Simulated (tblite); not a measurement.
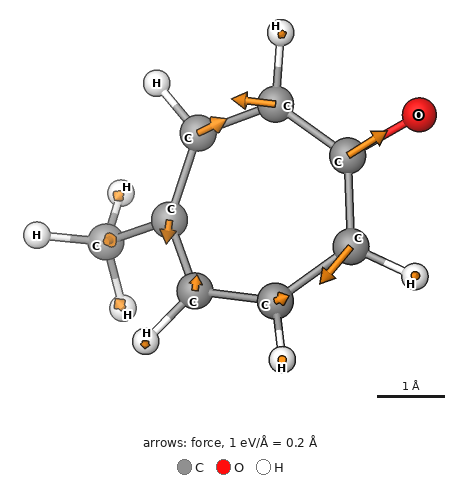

Starting geometry of C$_{8}$H$_{8}$O with the computed forces as orange arrows. A ball-and-stick model, seen from a free direction.

Method: GFN2-xTB geometry optimisation, gas phase (tblite 0.8.0). 

Question: What follows when this structure is relaxed?

Answer: It isn't relaxed: the largest force vector, on a C atom, is 3.77 eV/Å. The final displacements have little in common with the starting forces (cosine between the two patterns 0.14). The energy falls by 0.961 eV in 82 geometry steps. The atom that moves furthest after the best rigid fit is an H atom (0.99 Å). By element the largest moves are H 0.99 Å, O 0.57 Å, C 0.42 Å. Among the contacts that change: C–C 1.388 → 1.457 Å, C–C 1.405 → 1.351 Å, C–C 1.409 → 1.461 Å, C–C 1.383 → 1.429 Å. Bond angles that change, for instance: C–C–C 128.7° → 121.1°, C–C–C 123.5° → 131.0°, C–C–H 118.2° → 111.6°. Among other motions, torsion angles change about C–C by about 30°, C–C by about 30°, C–C by about 30°. Cost: 0.39 s on 1 thread of Intel(R) Xeon(R) 6975P-C, on a shared host.
